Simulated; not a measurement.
# H on Ni(111): change of the work function, part 2 of 4

Aim: the work function of Ni(111) at several coverages of H (fcc site), and the dipole that each adsorbate carries.

Plane-wave DFT, PBE, built-in PAW.

So far: Starting point; The clean slab.

### 2. The clean slab (continued)

Site moment by atom:

| atom | site moment (μB) |
| --- | --- |
| Ni1 | 0.697 |
| Ni2 | 0.716 |
| Ni3 | 0.717 |
| Ni4 | 0.701 |

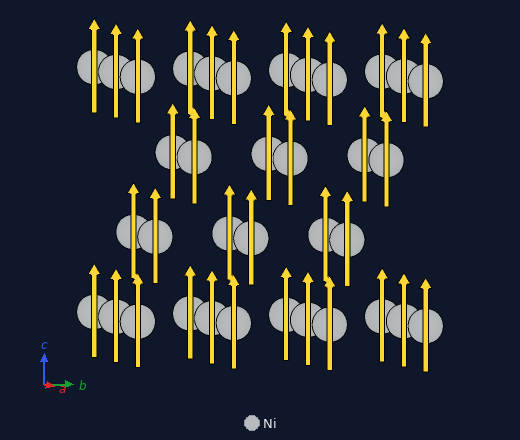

Site moment as arrows, the longest 0.717 μB. Up and down stand for the sign. Arrows give size and sign along the axis of quantisation, drawn up and down the page. 2×3×1 cells are drawn. Some periodic images of atoms are drawn too.

The relaxation took 3 steps and lowered the energy by 0.0021 eV; the largest force on the free atoms ends at 0.0025 eV/Å.

The work function of the upper face is 5.07 eV.

### 3. The covered slab, k-mesh 4×4×1, coverage 0.111 ML

System of this step: Ni36H (H/Ni(111)). The cell holds 37 atoms: 36 Ni and 1 H. Cell: a = 7.467 Å, b = 7.467 Å, c = 24.758 Å, α = 90.0°, β = 90.0°, γ = 60.0°. Vacuum lies along c.

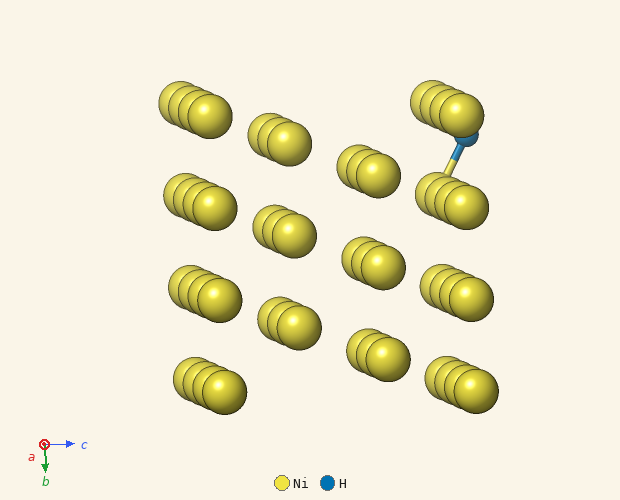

The cell of this step (nickel yellow, hydrogen blue). Bonds to atoms that aren't drawn are left out. Some periodic images of atoms are drawn too.

The clean slab as it ended is repeated in the plane and the adsorbate is set on one face; the cell's size fixes the coverage, and the k-mesh shrinks with it to keep the sampling density about even. Adsorbate and upper layers relax, since the dipole depends on the height.

File input.yaml:

```yaml
crystal:
  lattice:
    - [7.4670476093, 0.0, 0.0]
    - [3.7335238046, 6.4666529209, 0.0]
    - [0.0, 0.0, 24.7584844451]
  atoms:
    - { symbol: Ni, position: [0.0, 0.0, 0.3635117497], spin: 0.7 }
    - { symbol: Ni, position: [0.1111111111, 0.1111111111, 0.4455956491], spin: 0.72 }
    - { symbol: Ni, position: [0.2222222222, 0.2222222222, 0.5274065665], spin: 0.72 }
    - { symbol: Ni, position: [0.0, 0.0, 0.6083961345], spin: 0.7 }
    - { symbol: Ni, position: [0.0, 0.3333333333, 0.3635117497], spin: 0.7 }
    - { symbol: Ni, position: [0.1111111111, 0.4444444444, 0.4455956491], spin: 0.72 }
    - { symbol: Ni, position: [0.2222222222, 0.5555555556, 0.5274065665], spin: 0.72 }
    - { symbol: Ni, position: [0.0, 0.3333333333, 0.6083961345], spin: 0.7 }
    - { symbol: Ni, position: [0.0, 0.6666666667, 0.3635117497], spin: 0.7 }
    - { symbol: Ni, position: [0.1111111111, 0.7777777778, 0.4455956491], spin: 0.72 }
    - { symbol: Ni, position: [0.2222222222, 0.8888888889, 0.5274065665], spin: 0.72 }
    - { symbol: Ni, position: [0.0, 0.6666666667, 0.6083961345], spin: 0.7 }
    - { symbol: Ni, position: [0.3333333333, 0.0, 0.3635117497], spin: 0.7 }
    - { symbol: Ni, position: [0.4444444444, 0.1111111111, 0.4455956491], spin: 0.72 }
    - { symbol: Ni, position: [0.5555555556, 0.2222222222, 0.5274065665], spin: 0.72 }
    - { symbol: Ni, position: [0.3333333333, 0.0, 0.6083961345], spin: 0.7 }
    - { symbol: Ni, position: [0.3333333333, 0.3333333333, 0.3635117497], spin: 0.7 }
    - { symbol: Ni, position: [0.4444444444, 0.4444444444, 0.4455956491], spin: 0.72 }
    - { symbol: Ni, position: [0.5555555556, 0.5555555556, 0.5274065665], spin: 0.72 }
    - { symbol: Ni, position: [0.3333333333, 0.3333333333, 0.6083961345], spin: 0.7 }
    - { symbol: Ni, position: [0.3333333333, 0.6666666667, 0.3635117497], spin: 0.7 }
    - { symbol: Ni, position: [0.4444444444, 0.7777777778, 0.4455956491], spin: 0.72 }
    - { symbol: Ni, position: [0.5555555556, 0.8888888889, 0.5274065665], spin: 0.72 }
    - { symbol: Ni, position: [0.3333333333, 0.6666666667, 0.6083961345], spin: 0.7 }
    - { symbol: Ni, position: [0.6666666667, 0.0, 0.3635117497], spin: 0.7 }
    - { symbol: Ni, position: [0.7777777778, 0.1111111111, 0.4455956491], spin: 0.72 }
    - { symbol: Ni, position: [0.8888888889, 0.2222222222, 0.5274065665], spin: 0.72 }
    - { symbol: Ni, position: [0.6666666667, 0.0, 0.6083961345], spin: 0.7 }
    - { symbol: Ni, position: [0.6666666667, 0.3333333333, 0.3635117497], spin: 0.7 }
    - { symbol: Ni, position: [0.7777777778, 0.4444444444, 0.4455956491], spin: 0.72 }
    - { symbol: Ni, position: [0.8888888889, 0.5555555556, 0.5274065665], spin: 0.72 }
    - { symbol: Ni, position: [0.6666666667, 0.3333333333, 0.6083961345], spin: 0.7 }
    - { symbol: Ni, position: [0.6666666667, 0.6666666667, 0.3635117497], spin: 0.7 }
    - { symbol: Ni, position: [0.7777777778, 0.7777777778, 0.4455956491], spin: 0.72 }
    - { symbol: Ni, position: [0.8888888889, 0.8888888889, 0.5274065665], spin: 0.72 }
    - { symbol: Ni, position: [0.6666666667, 0.6666666667, 0.6083961345], spin: 0.7 }
    - { symbol: H, position: [0.1111111111, 0.1111111111, 0.6364882503] }
magnetization:
  spin_polarized: true
kpoints:
  mp_grid: { grid: [4, 4, 1] }
hamiltonian:
  xc: pbe
scf:
  occupations: { method: fermi_dirac, width: 0.1 }
  convergence: { dr2_threshold: 1.0e-08 }
efield:
  axis: 3
  dipole_correction: true
  ramp_position: 0.97
  ramp_width: 0.06
relax:
  f_tol: 0.02
  max_steps: 60
  constraints:
    - { sites: [0, 1, 4, 5, 8, 9, 12, 13, 16, 17, 20, 21, 24, 25, 28, 29, 32, 33] }
output:
  write_potential: true
  write_density: true
  volumetric_format: npy
```

On the command line:

```
> dft run input.yaml --threads 4 --pin off --max-ram 16384MiB --backend cpu --events-out ev --progress --plain --runs-dir out
```

Numbers of over 12 decimals in the logs are rounded to 6 here.

The log of the run:

```text
[...]
Crystal: 37 atoms, lattice volume = 1195.508 Å³
Basis set: ecut = 420 eV, 23423 PW (Γ), exchange–correlation on 100×100×360 points (8 copies of the dense FFT grid, shifted against one another)
Bands: 405, of which v1, the nominal top of the filled ones, is band 325 counted from 1 (324 counted from 0)
Symmetry: 6 space group operations
k-points: 4 of 16 (time reversal used)
[...]
Starting moments: Σ|m| = 25.56 μB on 36 of 37 sites
[...]
SCF iter   1: F=—  HF=-210202.168268 eV  |F-HF|=—  |Δ(HF+E_count)|=         —  Δρ=2.95e-2 (↑1.14e-2 ↓2.95e-2)  dr2=2.45e1  dr2_m=2.35e0  M=26.999 μB ∫|m|=28.445 μB  β_m=1.00  ethr=3.10e-3  p=-0.000 e·Å  D=-7.74e-7 V/Å  ΔV_dip=0.00 eV  dr2_dipole=4.36e-3  V_vac-E_F(+/−)=7.26/7.26 eV  ⟨swp⟩=8.2  Hψ=15292  notcnv=0  defer=310
[...]
SCF iter  19: F=-210235.563858 eV  HF=-210235.563858 eV  |F-HF|=1.46e-10  |Δ(HF+E_count)|=   8.99e-9  Δρ=3.60e-7 (↑1.58e-7 ↓3.60e-7)  dr2=2.74e-9  dr2_m=1.52e-10  M=23.346 μB ∫|m|=26.879 μB  ethr=1.00e-12  p=-0.001 e·Å  D=-9.04e-5 V/Å  ΔV_dip=0.00 eV  dr2_dipole=6.42e-12  V_vac-E_F(+/−)=5.08/5.08 eV  ⟨swp⟩=6.1  Hψ=19478  notcnv=0
SCF 1 converged in 19 iterations: F = -210235.563858 eV  dr2 = 2.74e-9
[...]
relax step   1: F+E_penalty+E_count = -210235.56385809 eV  Δ(F+E_penalty+E_count) = +0.000e0 eV  max|allowed force component| = 1.049e0 eV/Å  Δτ_max = 0.0000 Å  (19 SCF iters, accepted)
[...]
SCF iter  13: F=-210235.646884 eV  HF=-210235.646884 eV  |F-HF|=4.86e-9  |Δ(HF+E_count)|=   1.11e-8  Δρ=6.26e-7 (↑2.26e-7 ↓6.26e-7)  dr2=6.13e-9  dr2_m=7.88e-10  M=23.380 μB ∫|m|=26.919 μB  ethr=1.26e-12  p=-0.002 e·Å  D=-3.38e-4 V/Å  ΔV_dip=0.01 eV  dr2_dipole=6.50e-11  V_vac-E_F(+/−)=5.08/5.08 eV  ⟨swp⟩=6.0  Hψ=20086  notcnv=0
SCF 2 converged in 13 iterations: F = -210235.646884 eV  dr2 = 6.13e-9
relax step   2: F+E_penalty+E_count = -210235.64688364 eV  Δ(F+E_penalty+E_count) = -8.303e-2 eV  max|allowed force component| = 6.425e-1 eV/Å  Δτ_max = 0.0908 Å  (13 SCF iters, accepted)
SCF iter   1: F=—  HF=-210235.700368 eV  |F-HF|=—  |Δ(HF+E_count)|=         —  Δρ=1.17e-3 (↑1.08e-3 ↓1.17e-3)  dr2=3.92e-2  dr2_m=1.05e-3  M=23.415 μB ∫|m|=26.950 μB  β_m=1.00  ethr=9.63e-5  p=-0.002 e·Å  D=-3.38e-4 V/Å  ΔV_dip=0.01 eV  dr2_dipole=1.65e-3  V_vac-E_F(+/−)=5.09/5.08 eV  ⟨swp⟩=4.2  Hψ=7964  notcnv=0  defer=384
[...]
SCF iter  14: F=-210235.694506 eV  HF=-210235.694506 eV  |F-HF|=9.60e-10  |Δ(HF+E_count)|=   3.81e-9  Δρ=3.74e-7 (↑1.02e-7 ↓3.74e-7)  dr2=3.22e-9  dr2_m=3.17e-10  M=23.446 μB ∫|m|=26.994 μB  ethr=1.00e-12  p=-0.005 e·Å  D=-7.90e-4 V/Å  ΔV_dip=0.02 eV  dr2_dipole=5.62e-10  V_vac-E_F(+/−)=5.10/5.08 eV  ⟨swp⟩=6.4  Hψ=19575  notcnv=0
SCF 3 converged in 14 iterations: F = -210235.694506 eV  dr2 = 3.22e-9
relax step   3: F+E_penalty+E_count = -210235.69450625 eV  Δ(F+E_penalty+E_count) = -4.762e-2 eV  max|allowed force component| = 5.603e-2 eV/Å  Δτ_max = 0.1600 Å  (14 SCF iters, accepted)
SCF iter   1: F=—  HF=-210235.695349 eV  |F-HF|=—  |Δ(HF+E_count)|=         —  Δρ=8.98e-5 (↑8.98e-5 ↓8.61e-5)  dr2=2.27e-4  dr2_m=8.07e-6  M=23.445 μB ∫|m|=26.992 μB  β_m=1.00  ethr=4.70e-7  p=-0.005 e·Å  D=-7.90e-4 V/Å  ΔV_dip=0.02 eV  dr2_dipole=1.94e-5  V_vac-E_F(+/−)=5.10/5.08 eV  ⟨swp⟩=3.0  Hψ=6719  notcnv=0  defer=383
[...]
SCF iter  10: F=-210235.694933 eV  HF=-210235.694933 eV  |F-HF|=2.10e-9  |Δ(HF+E_count)|=   6.23e-9  Δρ=6.79e-7 (↑2.12e-7 ↓6.79e-7)  dr2=6.89e-9  dr2_m=7.59e-10  M=23.441 μB ∫|m|=26.988 μB  ethr=1.00e-12  p=-0.005 e·Å  D=-7.59e-4 V/Å  ΔV_dip=0.02 eV  dr2_dipole=3.37e-10  V_vac-E_F(+/−)=5.10/5.08 eV  ⟨swp⟩=5.8  Hψ=20318  notcnv=0
SCF 4 converged in 10 iterations: F = -210235.694933 eV  dr2 = 6.89e-9
relax step   4: F+E_penalty+E_count = -210235.69493254 eV  Δ(F+E_penalty+E_count) = -4.263e-4 eV  max|allowed force component| = 7.940e-3 eV/Å  Δτ_max = 0.0142 Å  (10 SCF iters, accepted)
NSCF: frozen V_eff on 4 k-points
[...]
SCF converged after 10 iterations
Magnetization: 23.4409 μB (336.2204 up, 312.7796 down)
Absolute magnetization: 27.0156 μB (∫|ρ↑−ρ↓|, with the PAW one-centre terms)
[...]
Per-site moments (μB) at R_I (Å): [(0.699340, 1.026719), (0.711251, 1.023602), (0.725545, 1.019634), (0.514589, 0.703701), (0.699340, 1.026719), (0.717554, 1.023534), (0.710871, 1.015864), (0.514589, 0.703701), (0.703026, 1.026719), (0.717554, 1.023534), (0.725545, 1.019634), (0.694541, 1.015095), (0.699340, 1.026719), (0.717554, 1.023534), (0.710871, 1.015864), (0.514589, 0.703701), (0.697596, 1.026719), (0.712800,  [...]
Free energy (F): -210235.694933 eV
[...]
Internal energy: -210233.572738 eV  (E = F + TS)
E sigma→0 (E₀):  -210234.633835 eV
Entropy (-TS):   -2.122195 eV (-57.357 meV/atom)
Fermi energy:    2.603030 eV
Dipole field:    D = -0.000749 V/Å  (p = -0.004948 e·Å, saw-weighted, corrected)
Work function:   Φ+ = 5.0950 eV   Φ− = 5.0765 eV
[...]
--- Forces (eV/Å), atoms counted from 1 ---
  atom   1  Ni     0.00257853     0.00148871     0.14135268
  atom   2  Ni     0.00000000     0.00000000    -0.14452608
  atom   3  Ni    -0.00348031    -0.00200936    -0.00325219
  atom   4  Ni    -0.00664827    -0.00383838     0.00092886
  atom   5  Ni     0.00000000    -0.00297743     0.14135268
  atom   6  Ni    -0.01156940     0.00937750    -0.14275411
  atom   7  Ni    -0.00195338     0.00112778    -0.00193190
  atom   8  Ni    -0.00000000     0.00767676     0.00092886
  atom   9  Ni     0.00197095    -0.00113793     0.15694447
  atom  10  Ni    -0.01390586     0.00533065    -0.14275411
  atom  11  Ni    -0.00000000     0.00401871    -0.00325219
  atom  12  Ni    -0.00012141     0.00007010    -0.00278476
  atom  13  Ni    -0.00257853     0.00148871     0.14135268
  atom  14  Ni     0.00233645    -0.01470815    -0.14275411
  atom  15  Ni     0.00000000    -0.00225557    -0.00193190
  atom  16  Ni     0.00664827    -0.00383838     0.00092886
  atom  17  Ni    -0.00075617    -0.00043657     0.14393635
  atom  18  Ni     0.00000000    -0.00000000    -0.16178779
  atom  19  Ni     0.00195338     0.00112778    -0.00193190
  atom  20  Ni     0.00263053     0.00151874    -0.00131588
  atom  21  Ni    -0.00000000     0.00087315     0.14393635
  atom  22  Ni     0.01390586     0.00533065    -0.14275411
  atom  23  Ni    -0.00682875     0.00394258     0.00794049
  atom  24  Ni     0.00000000    -0.00303747    -0.00131588
  atom  25  Ni    -0.00000000     0.00227586     0.15694447
  atom  26  Ni    -0.00233645    -0.01470815    -0.14275411
  atom  27  Ni     0.00348031    -0.00200936    -0.00325219
  atom  28  Ni     0.00000000    -0.00014020    -0.00278476
  atom  29  Ni     0.00075617    -0.00043657     0.14393635
  atom  30  Ni     0.01156940     0.00937750    -0.14275411
  atom  31  Ni     0.00000000    -0.00788516     0.00794049
  atom  32  Ni    -0.00263053     0.00151874    -0.00131588
  atom  33  Ni    -0.00197095    -0.00113793     0.15694447
  atom  34  Ni     0.00000000     0.00000000    -0.16624039
  atom  35  Ni     0.00682875     0.00394258     0.00794049
  atom  36  Ni     0.00012141     0.00007010    -0.00278476
  atom  37  H      0.00000000    -0.00000000     0.00360091
  max |Σ_I F_I| component: 2.37e-5 eV/Å
--- Band table (eV; the first three rows and the last of 8) ---
  k-point 0 ↑: bands = [... 321 lower, 1.8265, 1.8277, 1.8354, 1.8354, 1.8510, 1.8510, 1.8518, 1.8520, ... 76 higher]
  k-point 1 ↑: bands = [... 321 lower, 1.9162, 1.9265, 1.9336, 1.9678, 1.9683, 1.9827, 1.9861, 1.9890, ... 76 higher]
  k-point 2 ↑: bands = [... 321 lower, 1.9791, 1.9793, 1.9824, 1.9851, 1.9937, 1.9966, 2.0409, 2.0572, ... 76 higher]
  k-point 3 ↓: bands = [... 321 lower, 2.7479, 2.8045, 2.8198, 2.8248, 2.8395, 2.8461, 2.8774, 2.9205, ... 76 higher]
--- Relaxed structure (4 steps of the walk, 4 accepted, 0 SCFs on fresh bases) ---
  F+E_penalty+E_count = -210235.69493254 eV   max|allowed force component| = 7.940e-3 eV/Å
  atoms:
    - { symbol: Ni, position: [1.1111113280699718e-11, 1.1111113280699722e-11, 0.3635117497] }
    - { symbol: Ni, position: [0.111111, 0.111111, 0.445596] }
    - { symbol: Ni, position: [0.222200, 0.222200, 0.527314] }
    - { symbol: Ni, position: [-0.000709568, -0.000709568, 0.609501] }
    - { symbol: Ni, position: [1.1111084274872951e-11, 0.333333, 0.3635117497] }
    - { symbol: Ni, position: [0.111111, 0.444444, 0.445596] }
    - { symbol: Ni, position: [0.222044, 0.555644, 0.527314] }
    - { symbol: Ni, position: [-0.000709568, 0.334752, 0.609501] }
    - { symbol: Ni, position: [-2.2222224060897133e-11, 0.666667, 0.3635117497] }
    - { symbol: Ni, position: [0.111111, 0.777778, 0.445596] }
    - { symbol: Ni, position: [0.222200, 0.888932, 0.527314] }
    - { symbol: Ni, position: [-7.754768312911997e-5, 0.666705, 0.608227] }
    - { symbol: Ni, position: [0.333333, 1.1111113280699722e-11, 0.3635117497] }
    - { symbol: Ni, position: [0.444444, 0.111111, 0.445596] }
    - { symbol: Ni, position: [0.555644, 0.222044, 0.527314] }
    - { symbol: Ni, position: [0.334752, -0.000709568, 0.609501] }
    - { symbol: Ni, position: [0.333333, 0.333333, 0.3635117497] }
    - { symbol: Ni, position: [0.444444, 0.444444, 0.445596] }
    - { symbol: Ni, position: [0.555644, 0.555644, 0.527314] }
    - { symbol: Ni, position: [0.334157, 0.334157, 0.608229] }
    - { symbol: Ni, position: [0.333333, 0.666667, 0.3635117497] }
    - { symbol: Ni, position: [0.444444, 0.777778, 0.445596] }
    - { symbol: Ni, position: [0.555049, 0.889142, 0.527582] }
    - { symbol: Ni, position: [0.334157, 0.665019, 0.608229] }
    - { symbol: Ni, position: [0.666667, -2.2222204306928902e-11, 0.3635117497] }
    - { symbol: Ni, position: [0.777778, 0.111111, 0.445596] }
    - { symbol: Ni, position: [0.888932, 0.222200, 0.527314] }
    - { symbol: Ni, position: [0.666705, -7.754768312908894e-5, 0.608227] }
    - { symbol: Ni, position: [0.666667, 0.333333, 0.3635117497] }
    - { symbol: Ni, position: [0.777778, 0.444444, 0.445596] }
    - { symbol: Ni, position: [0.889142, 0.555049, 0.527582] }
    - { symbol: Ni, position: [0.665019, 0.334157, 0.608229] }
    - { symbol: Ni, position: [0.666667, 0.666667, 0.3635117497] }
    - { symbol: Ni, position: [0.777778, 0.777778, 0.445596] }
    - { symbol: Ni, position: [0.889142, 0.889142, 0.527582] }
    - { symbol: Ni, position: [0.666705, 0.666705, 0.608227] }
    - { symbol: H, position: [0.111111, 0.111111, 0.646047] }
```

The job ended after 22 min (4 threads of Arm Neoverse V1, shared host; peak memory 9.4 GiB).

Step by step:

| step | energy less that of the first step (eV) | largest force component (eV/Å) |
| --- | --- | --- |
| 1 | 0.0000 | 1.0487 |
| 2 | -0.0830 | 0.6425 |
| 3 | -0.1306 | 0.0560 |
| 4 | -0.1311 | 0.0079 |

The run keeps the 6 symmetry operations that it works with, so distortions that break them were not tested.

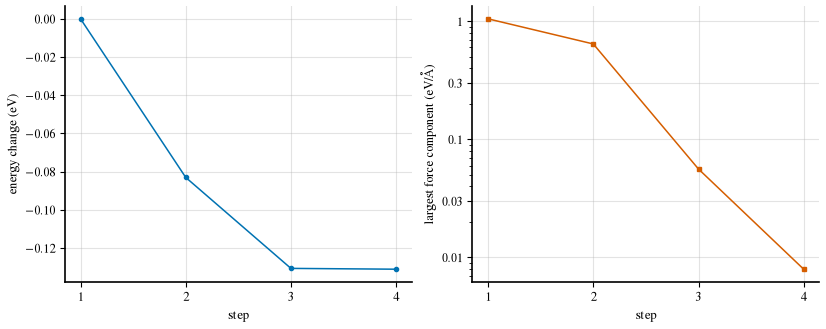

Energy and largest force along the relaxation.

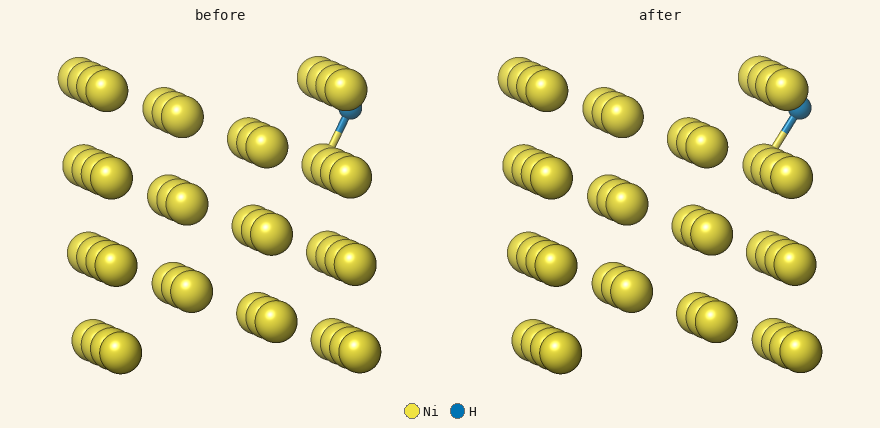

Before and after, at one scale. Bonds to atoms that aren't drawn are left out.

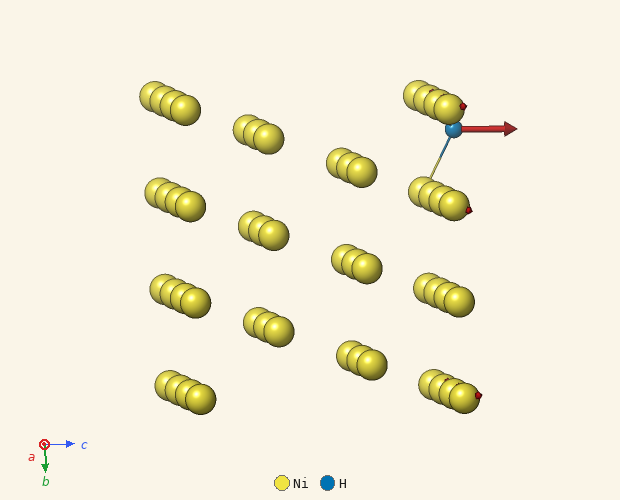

Displacements in the relaxation, exaggerated; the longest in the cell stands for 0.24 Å. Bonds to atoms that aren't drawn are left out. Some periodic images of atoms are drawn too.

The atoms that moved most (Å):

| atom | dx | dy | dz | length |
| --- | --- | --- | --- | --- |
| H37 | 0.000 | 0.000 | 0.237 | 0.237 |
| Ni4 | -0.008 | -0.005 | 0.027 | 0.029 |
| Ni16 | 0.008 | -0.005 | 0.027 | 0.029 |
| Ni8 | 0.000 | 0.009 | 0.027 | 0.029 |
| Ni24 | 0.000 | -0.011 | -0.004 | 0.011 |
| Ni32 | -0.009 | 0.005 | -0.004 | 0.011 |
| Ni20 | 0.009 | 0.005 | -0.004 | 0.011 |
| Ni35 | 0.003 | 0.002 | 0.004 | 0.005 |

Final coordinates:

```
Ni H
1.0
     7.46705    0.00000    0.00000
     3.73352    6.46665    0.00000
     0.00000    0.00000   24.75848
Ni H
36 1
Direct
  0.00000 0.00000 0.36351
  0.11111 0.11111 0.44560
  0.22220 0.22220 0.52731
  0.99929 0.99929 0.60950
  0.00000 0.33333 0.36351
  0.11111 0.44444 0.44560
  0.22204 0.55564 0.52731
  0.99929 0.33475 0.60950
  0.00000 0.66667 0.36351
  0.11111 0.77778 0.44560
  0.22220 0.88893 0.52731
  0.99992 0.66671 0.60823
  0.33333 0.00000 0.36351
  0.44444 0.11111 0.44560
  0.55564 0.22204 0.52731
  0.33475 0.99929 0.60950
  0.33333 0.33333 0.36351
  0.44444 0.44444 0.44560
  0.55564 0.55564 0.52731
  0.33416 0.33416 0.60823
  0.33333 0.66667 0.36351
  0.44444 0.77778 0.44560
  0.55505 0.88914 0.52758
  0.33416 0.66502 0.60823
  0.66667 0.00000 0.36351
  0.77778 0.11111 0.44560
  0.88893 0.22220 0.52731
  0.66671 0.99992 0.60823
  0.66667 0.33333 0.36351
  0.77778 0.44444 0.44560
  0.88914 0.55505 0.52758
  0.66502 0.33416 0.60823
  0.66667 0.66667 0.36351
  0.77778 0.77778 0.44560
  0.88914 0.88914 0.52758
  0.66671 0.66671 0.60823
  0.11111 0.11111 0.64605
```

This step gave:

| Item | Value |
| --- | --- |
| energy at zero smearing | -210234.6338 eV |
| total moment | 23.44 μB |
| work function, upper face | 5.095 eV |
| dipole along the normal | -0.004948 e·Å |

Running mean over 2.032 Å of the planar mean; the ramp of the sawtooth is left out. Table of electron's electrostatic potential energy less the Fermi level by z:

| z (Å) | electron's electrostatic potential energy less the Fermi level (eV) |
| --- | --- |
| 4 | 5.08 |
| 6 | 5.03 |
| 8 | -3.18 |
| 10 | -10.3 |
| 12 | -10.5 |
| 14 | -10.6 |
| 16 | -4.22 |
| 18 | 5.03 |
| 20 | 5.09 |

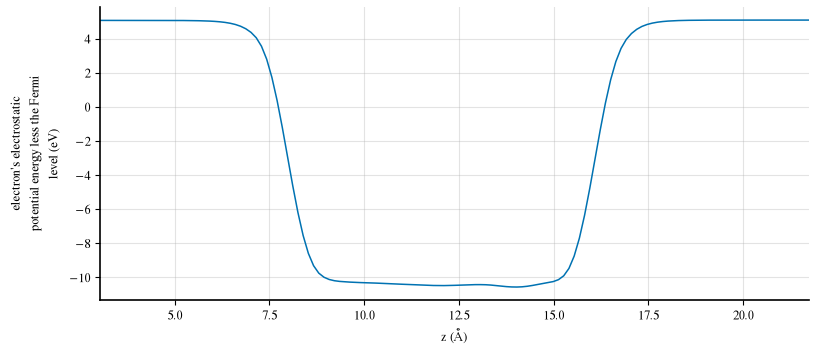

Electron's electrostatic potential energy less the Fermi level, plotted against z.

(Continued in part 3 of 4.)

[Logs are printed without paths, hosts, clocks, repeated set-up lines and the standing remarks that a program may print on its own settings, such as how far it seeks lower states.]

[Hosts, paths, dates, database ids (printed as entryN), source tags and the programs' standing remarks are cut or masked in the printed files.]

[Maps of the electrostatic potential energy from the program leave out the sawtooth potential of an applied field or a dipole correction, so their vacuum need not be flat; planar profiles and work functions include it.]
